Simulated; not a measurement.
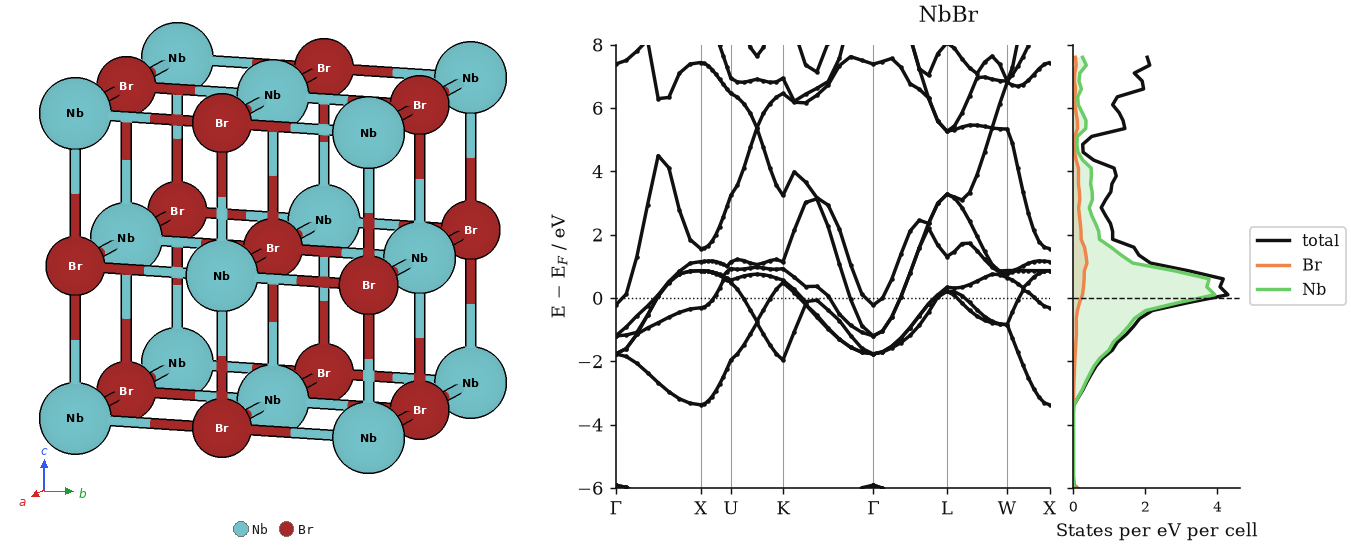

Describe the figure.

Band structure and density of states of NbBr, space group Fm-3m, 2 atoms in the cell, beside the structure. Computed with an electronic-structure code: DFT with r2SCAN, PAW plane waves, no spin polarisation, 11×11×11 k mesh, 500 eV cutoff, Fermi-Dirac smearing of 0.1 eV. Energies are counted from the Fermi level. The path runs straight from each named point to the next. The partial curves are projected on Löwdin-orthogonalised atomic shells; they sum to less than the total at higher energies, where shells without a projector contribute.

A metal: 6 bands cross the Fermi level along this path. Bands cross the Fermi level on every line of the path. At X the nearest levels lie 0.31 eV below and 0.86 eV above the Fermi level. The density of states at the Fermi level is about 3.7 per eV and cell (mean within 0.25 eV), or 1.9 per atom.

The structure was built from a prototype or by substitution, so it need not be a known phase. The run has no spin polarisation, and a density of states this high at the Fermi level may favour a magnetic state.

Run time: the run behind this (2 atoms in its input) took 11 s of wall time on one thread (processor not recorded). The program was a development build.
